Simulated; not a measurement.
# linear Ti chain: one chain at several levels of theory

How many channels does the linear Ti chain carry, and how sure is the answer?

Main program and level: unnamed code; DFT PBE, plane waves, PAW; relaxation of a chain's period, in the first sound run; inputs show where later runs differ.

**1. Set-up**

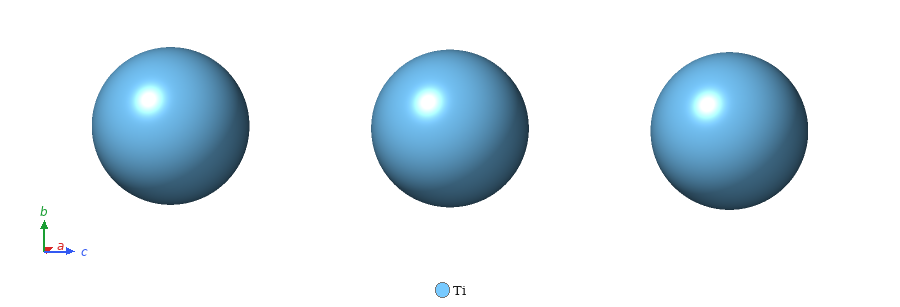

The cell as given, from the side, with the c axis across the page (titanium blue). 1×1×2 cells are drawn. Some periodic images of atoms are drawn too.

The cell holds 1 atom: 1 Ti. Its edges and angles: a = 7.500 Å, b = 7.500 Å, c = 2.976 Å, α = 90.0°, β = 90.0°, γ = 90.0°. Vacuum lies along a and b. The structure's axis is c.

**2. Relaxation of atoms and period, level PBE, cutoff 420 eV**

Band widths follow the bond lengths, so the chain is relaxed first. The atoms and the third cell vector are free; the box across stays fixed as vacuum. Moments are seeded so that a magnetic state can form if it lies lower. A Fermi-Dirac smearing is set since the result may be a metal. The pressure printed is a third of the stress's trace over the whole box, vacuum included; only the stress along the axis is relaxed.

The input, input.yaml:

```yaml
crystal:
  lattice:
    - [7.5, 0.0, 0.0]
    - [0.0, 7.5, 0.0]
    - [0.0, 0.0, 2.976]
  atoms:
    - { symbol: Ti, position: [0.5, 0.5, 0.0], spin: 2.0 }
magnetization:
  spin_polarized: true
kpoints:
  mp_grid: { grid: [1, 1, 27] }
scf:
  occupations: { method: fermi_dirac, width: 0.05 }
hamiltonian:
  xc: pbe
relax:
  cell: { fix: [a, b, alpha, beta, gamma] }
  max_steps: 60
```

Launch:

```
> dft run input.yaml --threads 4 --pin off --max-ram 8192MiB --backend cpu --events-out ev --progress --plain --runs-dir out
```

Numbers of over 12 decimals in the logs are rounded to 6 here.

The program printed:

```text
Engine: dft, aarch64-unknown-linux-gnu
Pseudopotentials: kind: paw
Pseudopotential: Ti, paw, valence charge 12, recommended cutoff 420 eV (normal), Ti.paw
Functional definition: PBE
  parameter kappa = 0.804
  parameter beta = 0.066725
  exchange = pbe_x(kappa = kappa, mu = beta*pi^2/3)
  correlation = pbe_c(beta = beta)
Crystal: 1 atoms, lattice volume = 167.400 Å³
Basis set: ecut = 420 eV, 3265 PW (Γ), exchange–correlation on 108×108×40 points (8 copies of the dense FFT grid, shifted against one another)
Bands: 11, of which v1, the nominal top of the filled ones, is band 6 counted from 1 (5 counted from 0)
Symmetry: 16 space group operations
Space group: P4/mmm (ITA 123), of the structure as read, at distance tolerance 5.5e-5 Å
Magnetic group: BNS 123.339 (UNI 999), of the structure as read, at distance tolerance 5.5e-5 Å
k-points: 14 of 27
Non-local potential: Ti, projectors of the file, l = 0: 3, l = 1: 2, l = 2: 3, l = 3: 1
PAW form: soft (Blöchl's): semilocal exchange-correlation on the pseudo side does not see the compensation charge
PAW one-centre angular grid: Ti, 590 points (default); XC on 64 Gauss nodes
Initial density: superposition of atomic densities (neutral atoms: chi_scale 0, normalization atom)
Starting moments: Σ|m| = 2 μB on 1 of 1 site
Initial wavefunctions: pseudopotential atomic-orbital guess
Functional: x = pbe(κ = 0.804, μ = 0.219515), c = pbe(β = 0.066725)
SCF iter   1: F=—  HF=-2495.525789 eV  |F-HF|=—  |Δ(HF+E_count)|=         —  Δρ=1.30e-2 (↑1.30e-2 ↓5.84e-3)  dr2=9.66e-1  dr2_m=5.42e-2  M=2.582 μB ∫|m|=2.582 μB  β_m=0.30  ethr=3.10e-3  ⟨swp⟩=5.2  Hψ=1763  notcnv=0
Mixer restart at iter 1: flushing history
preconditioner: auto → LDOS  [metal: Δε(μ)=0.029 eV  Ē_g=2.230 eV  σ=0.050 eV  W_gap=0.15  n_scr=12 (ndim 8)  ℏωp=5.7 eV  f_vac=0.556  D(μ)=5.02/eV (n_scr^D=30)]
spin=Collinear: LDOS preconditioning applied to the charge; magnetization (m = ρ↑ − ρ↓) channel mixes plain (no charge-response kernel on spin).
SCF iter   2: F=—  HF=-2495.616931 eV  |F-HF|=—  |Δ(HF+E_count)|=   9.11e-2  Δρ=8.38e-3 (↑8.38e-3 ↓4.00e-3)  dr2=4.26e-1  dr2_m=2.75e-2  M=2.668 μB ∫|m|=2.668 μB  β_m=0.57  ethr=3.10e-3  ⟨swp⟩=2.2  Hψ=652  notcnv=0
SCF iter   3: F=—  HF=-2495.804723 eV  |F-HF|=—  |Δ(HF+E_count)|=   1.88e-1  Δρ=2.14e-3 (↑2.14e-3 ↓1.30e-3)  dr2=9.65e-3  dr2_m=1.90e-3  M=2.823 μB ∫|m|=2.823 μB  β_m=0.76  ethr=3.10e-3  ⟨swp⟩=2.3  Hψ=580  notcnv=0
SCF iter   4: F=—  HF=-2495.961917 eV  |F-HF|=—  |Δ(HF+E_count)|=         —  Δρ=1.27e-2 (↑1.27e-2 ↓5.03e-4)  dr2=6.31e-2  dr2_m=6.22e-2  M=2.872 μB ∫|m|=2.872 μB  β_m=1.00  ethr=8.04e-5  ⟨swp⟩=2.6  Hψ=667  notcnv=0
Mixer restart at iter 4: flushing history
SCF iter   5: F=—  HF=-2495.877701 eV  |F-HF|=—  |Δ(HF+E_count)|=   8.42e-2  Δρ=1.44e-3 (↑1.44e-3 ↓4.51e-4)  dr2=3.12e-3  dr2_m=1.08e-3  M=2.883 μB ∫|m|=2.883 μB  β_m=0.76  ethr=4.17e-4  ⟨swp⟩=2.0  Hψ=601  notcnv=0
SCF iter   6: F=—  HF=-2495.880997 eV  |F-HF|=—  |Δ(HF+E_count)|=   3.30e-3  Δρ=7.09e-4 (↑7.09e-4 ↓2.15e-4)  dr2=5.15e-4  dr2_m=2.46e-4  M=2.883 μB ∫|m|=2.883 μB  β_m=0.88  ethr=2.60e-5  ⟨swp⟩=2.5  Hψ=662  notcnv=0  defer=3
SCF iter   7: F=—  HF=-2495.882278 eV  |F-HF|=—  |Δ(HF+E_count)|=   1.28e-3  Δρ=1.95e-4 (↑1.95e-4 ↓8.32e-5)  dr2=5.70e-5  dr2_m=1.79e-5  M=2.884 μB ∫|m|=2.884 μB  β_m=0.89  ethr=4.29e-6  ⟨swp⟩=2.0  Hψ=543  notcnv=0  defer=3
SCF iter   8: F=—  HF=-2495.882331 eV  |F-HF|=—  |Δ(HF+E_count)|=   5.29e-5  Δρ=4.54e-5 (↑4.54e-5 ↓2.31e-5)  dr2=2.16e-6  dr2_m=1.36e-6  M=2.884 μB ∫|m|=2.884 μB  β_m=0.92  ethr=4.75e-7  ⟨swp⟩=2.0  Hψ=480  notcnv=0  defer=3
SCF iter   9: F=—  HF=-2495.882332 eV  |F-HF|=—  |Δ(HF+E_count)|=   1.44e-6  Δρ=1.18e-5 (↑1.18e-5 ↓4.46e-6)  dr2=1.29e-7  dr2_m=7.42e-8  M=2.884 μB ∫|m|=2.884 μB  β_m=0.90  ethr=1.80e-8  ⟨swp⟩=2.0  Hψ=483  notcnv=0  defer=3
SCF iter  10: F=—  HF=-2495.882333 eV  |F-HF|=—  |Δ(HF+E_count)|=   1.72e-7  Δρ=1.96e-6 (↑1.90e-6 ↓1.96e-6)  dr2=1.18e-8  dr2_m=3.16e-9  M=2.884 μB ∫|m|=2.884 μB  β_m=0.95  ethr=1.08e-9  ⟨swp⟩=2.1  Hψ=447  notcnv=0  defer=3
SCF iter  11: F=-2495.882333 eV  HF=-2495.882333 eV  |F-HF|=1.42e-9  |Δ(HF+E_count)|=   1.64e-8  Δρ=7.72e-7 (↑7.72e-7 ↓5.84e-7)  dr2=2.34e-10  dr2_m=6.43e-10  M=2.884 μB ∫|m|=2.884 μB  ethr=9.87e-11  ⟨swp⟩=1.8  Hψ=969  notcnv=0
SCF 1 converged in 11 iterations: F = -2495.882333 eV  dr2 = 2.34e-10
  greatest PAW one-centre occupation: 0.999 electrons in one spin orbital (limit 2), on the Ti atom at site 0 (counted from 0), in its partial waves of l = 0
relax step   1: F+E_penalty+E_count = -2495.88233256 eV  Δ(F+E_penalty+E_count) = +0.000e0 eV  max|allowed force component| = 0.000e0 eV/Å  Δτ_max = 0.0000 Å  P = -0.729 GPa  Ω = 167.400 Å³  fix = [a, b, alpha, beta, gamma]  reactions: a -0.325, b -0.325 GPa  (11 SCF iters, dr2 threshold 1.00e-7 eV, accepted)
Crystal: 1 atoms, lattice volume = 163.060 Å³
Basis set: ecut = 420 eV, 3185 PW (Γ), exchange–correlation on 108×108×40 points (8 copies of the dense FFT grid, shifted against one another)
Initial density: handed on by an earlier stage of this run
Starting moments: Σ|m| = 2 μB on 1 of 1 site; this step starts from the density that it was given
Initial wavefunctions: those handed on with the density
iter 1 solved again at ethr=2.24e-5 eV; its pass at ethr=3.10e-3 eV (dr2=2.68e-3 eV) is discarded
SCF iter   1: F=—  HF=-2495.917965 eV  |F-HF|=—  |Δ(HF+E_count)|=         —  Δρ=1.15e-3 (↑1.15e-3 ↓4.03e-4)  dr2=2.84e-3  dr2_m=5.75e-4  M=2.883 μB ∫|m|=2.883 μB  β_m=0.65  ethr=2.24e-5  ⟨swp⟩=1.2  Hψ=2192  notcnv=0
preconditioner: auto → LDOS  [metal: Δε(μ)=0.030 eV  Ē_g=2.605 eV  σ=0.050 eV  W_gap=0.15  n_scr=8 (ndim 8)  ℏωp=5.8 eV  f_vac=0.583  D(μ)=2.59/eV (n_scr^D=12)]
spin=Collinear: LDOS preconditioning applied to the charge; magnetization (m = ρ↑ − ρ↓) channel mixes plain (no charge-response kernel on spin).
SCF iter   2: F=—  HF=-2495.918595 eV  |F-HF|=—  |Δ(HF+E_count)|=   6.31e-4  Δρ=4.29e-4 (↑4.29e-4 ↓1.35e-4)  dr2=3.53e-4  dr2_m=7.96e-5  M=2.888 μB ∫|m|=2.888 μB  β_m=0.61  ethr=2.24e-5  ⟨swp⟩=2.1  Hψ=383  notcnv=0
SCF iter   3: F=—  HF=-2495.918731 eV  |F-HF|=—  |Δ(HF+E_count)|=   1.36e-4  Δρ=1.08e-4 (↑1.08e-4 ↓8.33e-5)  dr2=2.06e-5  dr2_m=4.91e-6  M=2.890 μB ∫|m|=2.890 μB  β_m=0.70  ethr=2.94e-6  ⟨swp⟩=2.3  Hψ=454  notcnv=0
SCF iter   4: F=—  HF=-2495.918790 eV  |F-HF|=—  |Δ(HF+E_count)|=   5.88e-5  Δρ=4.47e-5 (↑4.47e-5 ↓2.76e-5)  dr2=3.44e-6  dr2_m=8.60e-7  M=2.890 μB ∫|m|=2.890 μB  β_m=0.85  ethr=1.72e-7  ⟨swp⟩=2.0  Hψ=394  notcnv=0
[...]
SCF iter  58: F=—  HF=-2495.966007 eV  |F-HF|=—  |Δ(HF+E_count)|=   8.55e-3  Δρ=3.90e-4 (↑3.90e-4 ↓2.40e-4)  dr2=4.03e-5  dr2_m=1.32e-4  M=2.934 μB ∫|m|=2.934 μB  ethr=9.48e-7  ⟨swp⟩=1.0  Hψ=2107  notcnv=0
SCF iter  59: F=—  HF=-2495.967110 eV  |F-HF|=—  |Δ(HF+E_count)|=   1.10e-3  Δρ=2.37e-5 (↑2.37e-5 ↓1.12e-5)  dr2=1.10e-6  dr2_m=9.23e-8  M=2.939 μB ∫|m|=2.939 μB  ethr=3.36e-7  ⟨swp⟩=1.0  Hψ=901  notcnv=0
SCF iter  60: F=-2495.967110 eV  HF=-2495.967110 eV  |F-HF|=1.62e-8  |Δ(HF+E_count)|=   4.95e-8  Δρ=3.80e-6 (↑3.80e-6 ↓2.18e-6)  dr2=2.24e-8  dr2_m=2.53e-9  M=2.939 μB ∫|m|=2.939 μB  ethr=8.33e-10  ⟨swp⟩=2.5  Hψ=1111  notcnv=0
SCF iter  61: F=-2495.967110 eV  HF=-2495.967110 eV  |F-HF|=1.62e-8  |Δ(HF+E_count)|=  2.00e-11  Δρ=3.80e-6 (↑3.80e-6 ↓2.18e-6)  dr2=2.24e-8  dr2_m=2.53e-9  M=2.939 μB ∫|m|=2.939 μB  ethr=1.86e-10  ⟨swp⟩=2.0  Hψ=1125  notcnv=0
SCF 3 converged in 61 iterations: F = -2495.967110 eV  dr2 = 2.24e-8
relax step   3: F+E_penalty+E_count = -2495.96710983 eV  Δ(F+E_penalty+E_count) = -4.831e-2 eV  max|allowed force component| = 0.000e0 eV/Å  Δτ_max = 0.0000 Å  P = -0.539 GPa  Ω = 154.899 Å³  energy of the carried Pulay correction = +1.853e-4 eV  fix = [a, b, alpha, beta, gamma]  reactions: a -0.282, b -0.282 GPa  (61 SCF iters, dr2 threshold 1.00e-7 eV, accepted)
[...]
relax step   4: F+E_penalty+E_count = -2495.99069147 eV  Δ(F+E_penalty+E_count) = -2.358e-2 eV  max|allowed force component| = 0.000e0 eV/Å  Δτ_max = 0.0000 Å  P = -0.088 GPa  Ω = 146.738 Å³  energy of the carried Pulay correction = +3.185e-4 eV  fix = [a, b, alpha, beta, gamma]  reactions: a -0.273, b -0.273 GPa  (8 SCF iters, dr2 threshold 1.00e-7 eV, accepted)
[...]
relax step   5: F+E_penalty+E_count = -2495.99168449 eV  Δ(F+E_penalty+E_count) = -9.930e-4 eV  max|allowed force component| = 0.000e0 eV/Å  Δτ_max = 0.0000 Å  P = -0.209 GPa  Ω = 148.459 Å³  energy of the carried Pulay correction = +2.895e-4 eV  fix = [a, b, alpha, beta, gamma]  reactions: a -0.273, b -0.273 GPa  (6 SCF iters, dr2 threshold 1.00e-7 eV, accepted)
[...]
relax step   6: F+E_penalty+E_count = -2495.99179666 eV  Δ(F+E_penalty+E_count) = -1.122e-4 eV  max|allowed force component| = 0.000e0 eV/Å  Δτ_max = 0.0000 Å  P = -0.177 GPa  Ω = 147.979 Å³  energy of the carried Pulay correction = +2.976e-4 eV  fix = [a, b, alpha, beta, gamma]  reactions: a -0.273, b -0.273 GPa  (6 SCF iters, dr2 threshold 1.71e-8 eV, accepted)
Basis set: ecut = 420 eV, 2913 PW (Γ), exchange–correlation on 108×108×36 points (8 copies of the dense FFT grid, shifted against one another)
Initial wavefunctions: pseudopotential atomic-orbital guess (no wavefunctions were taken with the density)
iter 1 solved again at ethr=1.27e-7 eV; its pass at ethr=3.10e-3 eV (dr2=1.52e-5 eV) is discarded
SCF iter   1: F=—  HF=-2495.991361 eV  |F-HF|=—  |Δ(HF+E_count)|=         —  Δρ=4.00e-5 (↑3.90e-5 ↓4.00e-5)  dr2=2.02e-6  dr2_m=3.36e-7  M=3.022 μB ∫|m|=3.022 μB  β_m=0.65  ethr=1.27e-7  ⟨swp⟩=2.9  Hψ=2723  notcnv=0
preconditioner: auto → LDOS  [metal: Δε(μ)=0.060 eV  Ē_g=2.881 eV  σ=0.050 eV  W_gap=0.28  n_scr=8 (ndim 8)  ℏωp=6.1 eV  f_vac=0.590  D(μ)=2.37/eV (n_scr^D=12)]
spin=Collinear: LDOS preconditioning applied to the charge; magnetization (m = ρ↑ − ρ↓) channel mixes plain (no charge-response kernel on spin).
SCF iter   2: F=—  HF=-2495.991363 eV  |F-HF|=—  |Δ(HF+E_count)|=   1.69e-6  Δρ=1.92e-5 (↑1.92e-5 ↓1.54e-5)  dr2=1.14e-6  dr2_m=4.91e-8  M=3.023 μB ∫|m|=3.023 μB  β_m=0.54  ethr=1.69e-8  ⟨swp⟩=3.0  Hψ=501  notcnv=0
SCF iter   3: F=—  HF=-2495.991363 eV  |F-HF|=—  |Δ(HF+E_count)|=   5.52e-8  Δρ=7.41e-6 (↑3.91e-6 ↓7.41e-6)  dr2=1.26e-7  dr2_m=1.56e-8  M=3.023 μB ∫|m|=3.023 μB  β_m=0.64  ethr=9.54e-9  ⟨swp⟩=1.5  Hψ=341  notcnv=0
SCF iter   4: F=—  HF=-2495.991363 eV  |F-HF|=—  |Δ(HF+E_count)|=   6.59e-8  Δρ=2.64e-6 (↑1.52e-6 ↓2.64e-6)  dr2=1.23e-8  dr2_m=3.80e-9  M=3.023 μB ∫|m|=3.023 μB  β_m=0.79  ethr=1.05e-9  ⟨swp⟩=1.8  Hψ=366  notcnv=0
SCF iter   5: F=—  HF=-2495.991363 eV  |F-HF|=—  |Δ(HF+E_count)|=   2.27e-8  Δρ=5.08e-7 (↑5.08e-7 ↓3.51e-7)  dr2=4.47e-10  dr2_m=1.39e-10  M=3.023 μB ∫|m|=3.023 μB  β_m=0.77  ethr=1.02e-10  ⟨swp⟩=2.5  Hψ=477  notcnv=0
SCF iter   6: F=—  HF=-2495.991363 eV  |F-HF|=—  |Δ(HF+E_count)|=  1.59e-10  Δρ=1.36e-7 (↑1.28e-7 ↓1.36e-7)  dr2=1.20e-11  dr2_m=1.97e-11  M=3.023 μB ∫|m|=3.023 μB  β_m=0.86  ethr=3.72e-12  ⟨swp⟩=2.5  Hψ=444  notcnv=0
SCF iter   7: F=—  HF=-2495.991363 eV  |F-HF|=—  |Δ(HF+E_count)|=  1.11e-10  Δρ=4.63e-8 (↑4.63e-8 ↓2.92e-8)  dr2=8.20e-12  dr2_m=2.85e-13  M=3.023 μB ∫|m|=3.023 μB  β_m=0.60  ethr=1.00e-12  ⟨swp⟩=2.2  Hψ=423  notcnv=0
SCF iter   8: F=-2495.991363 eV  HF=-2495.991363 eV  |F-HF|=1.36e-12  |Δ(HF+E_count)|=  9.09e-13  Δρ=1.05e-8 (↑1.05e-8 ↓4.65e-9)  dr2=1.25e-13  dr2_m=4.79e-14  M=3.023 μB ∫|m|=3.023 μB  ethr=1.00e-12  ⟨swp⟩=3.5  Hψ=1124  notcnv=0
SCF 7 converged in 8 iterations: F = -2495.991363 eV  dr2 = 1.25e-13
relax step   7: F+E_penalty+E_count = -2495.99136311 eV  Δ(F+E_penalty+E_count) = +4.336e-4 eV  max|allowed force component| = 0.000e0 eV/Å  Δτ_max = 0.0000 Å  P = -0.176 GPa  Ω = 147.979 Å³  fix = [a, b, alpha, beta, gamma]  reactions: a -0.272, b -0.272 GPa  stress off target by 1.61e-2 GPa on what of the cell is left free  SCF on the basis re-selected at this cell (its energy is not comparable with the rows above)  (8 SCF iters)
basis re-selected at this cell: Δ(F+E_penalty+E_count) = +4.336e-4 eV, ΔP = +0.001 GPa vs the last step (what re-selecting the basis moved, of the pressure what is left beyond the Pulay correction that the steps carried, after the strain that the cell walked since its last selection, with what the two solves' SCF thresholds leave and, on support functions, any second-order correction that the steps lacked; it is no measure of the basis error at this ecutwfc). The dense FFT grid was sized anew with the basis: this SCF ran on 54×54×18 points, the steps before it on 54×54×20, so part of this shift can come from that change (see relax.cell in the input reference). [rest of the remark cut]
SCF converged after 8 iterations
Magnetization: 3.0228 μB (7.5114 up, 4.4886 down)
Absolute magnetization: 3.0228 μB (∫|ρ↑−ρ↓|)
Spin contamination: 0.0015 ħ² per cell (⟨S²⟩ above its minimum at these occupations)
Per-site moments (μB) at R_I (Å): [(1.941066, 1.085181)]
Free energy (F): -2495.991363 eV
Harris-Foulkes:  -2495.991363 eV  (|F-HF|=1.36e-12)
Internal energy: -2495.971189 eV  (E = F + TS)
E sigma→0 (E₀):  -2495.981276 eV
Entropy (-TS):   -0.020174 eV (-20.174 meV/atom)
Fermi energy:    -1.249620 eV
--- Per-component energies (eV) ---
  E_band       = -331.329298
  E_kinetic    = 271.121644
  E_local      = -2352.243442  (includes V_loc(G=0)·N_el)
  E_nonlocal   = 14.179487
  E_hartree    = 1014.136920
  E_xc         = -94.013630
  E_vxc        = -117.277765  (∫ρ·V_xc dr)
  E_paw        = -1050.560963  (= ΣΔE_a)
  E_vpaw       = -175.383200  (= ΣTr[D̂ρ^β])
  E_aug_tail   = 0.000121  (compensation charges beyond the density's cutoff)
  E_ewald      = -298.591326
  E_smearing   = -0.020174  (= −TS)
  E_closure    = 0.000000  (closes the sum)
  Σ components = -2495.991363   (vs F -2495.991363, Δ=0.00e0)
--- Forces (eV/Å), atoms counted from 1 ---
  atom   1  Ti     0.00000000     0.00000000     0.00000000
  max |Σ_I F_I| component: 1.01e-28 eV/Å
--- Stress (GPa, compression-positive) ---
       -0.272087       0.000000       0.000000
        0.000000      -0.272087       0.000000
        0.000000       0.000000       0.016128
  P = ⅓ Tr σ = -0.1760 GPa (-1.760 kbar)
--- Relaxed structure (6 steps of the walk, 6 accepted, 1 SCFs on fresh bases) ---
  F+E_penalty+E_count = -2495.99136311 eV   max|allowed force component| = 0.000e0 eV/Å   (the final SCF, on the basis selected at the relaxed cell)
  cell:  # Å, volume = 147.9792 Å³
    - [7.5, 0.0, 0.0]
    - [0.0, 7.5, 0.0]
    - [0.0, 0.0, 2.630742]
  atoms:
    - { symbol: Ti, position: [0.5, 0.5, 0.0] }
```

Wall time 12 s (4 threads of Arm Neoverse V2, shared host); peak memory 0.46 GiB.

Step by step:

| step | energy less that of the first step (eV) | largest force component (eV/Å) | pressure (GPa) | volume (Å³) |
| --- | --- | --- | --- | --- |
| 1 | 0.0000 | 0.0000 | -0.73 | 167.40 |
| 2 | -0.0365 | 0.0000 | -0.60 | 163.06 |
| 3 | -0.0848 | 0.0000 | -0.54 | 154.90 |
| 4 | -0.1084 | 0.0000 | -0.09 | 146.74 |
| 5 | -0.1094 | 0.0000 | -0.21 | 148.46 |
| 6 | -0.1095 | 0.0000 | -0.18 | 147.98 |
| 7* | -0.1090 | 0.0000 | -0.18 | 147.98 |

Relaxation steps marked * repeat the geometry before them on a plane-wave basis chosen anew for their cell, so energy and pressure can jump there.

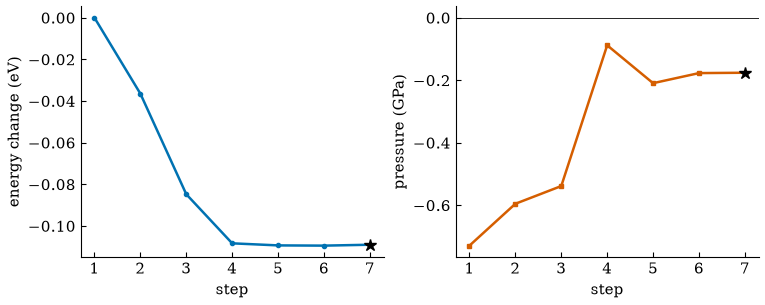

Energy and pressure along the relaxation. Stars mark steps on a basis chosen anew.

| cell as run | before | after | change |
| --- | --- | --- | --- |
| c (Å) | 2.976 | 2.631 | -11.6 % |

Final coordinates:

```
Ti
1.0
     7.50000    0.00000    0.00000
     0.00000    7.50000    0.00000
     0.00000    0.00000    2.63074
Ti
1
Direct
  0.50000 0.50000 0.00000
```

This step gave:

| Item | Value |
| --- | --- |
| energy at zero smearing | -2495.9813 eV |
| total moment | 3.023 μB |
| absolute moment | 3.023 μB |
| cell length along the wire | 2.631 Å |

Site moment by atom:

| atom | site moment (μB) |
| --- | --- |
| Ti1 | 1.94 |

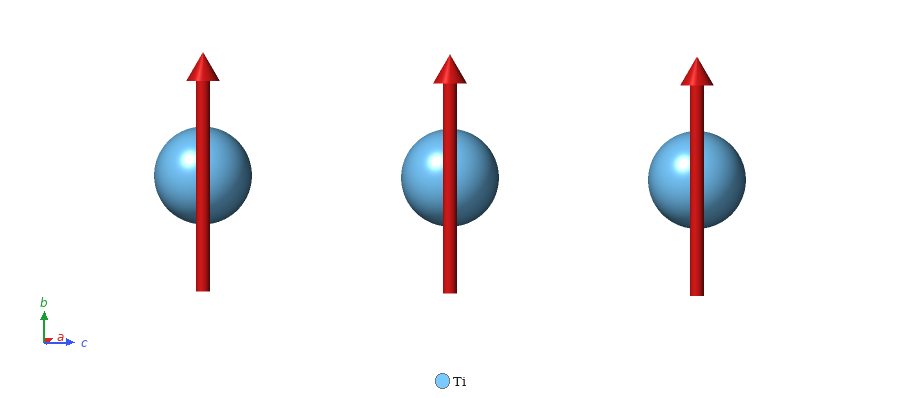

Site moment as arrows, the longest 1.94 μB. Up and down stand for the sign. Arrows give size and sign along the axis of quantisation, drawn up and down the page. 1×1×2 cells are drawn. Some periodic images of atoms are drawn too.

The cell's length comes to 2.631 Å with an absolute moment of 3.02 μB a cell.

[end of part 1 of 4]

[Logs are printed without paths, hosts, clocks, repeated set-up lines and the standing remarks that a program may print on its own settings, such as how far it seeks lower states.]

[Hosts, paths, dates, database ids (printed as entryN), source tags and the programs' standing remarks are cut or masked in the printed files.]
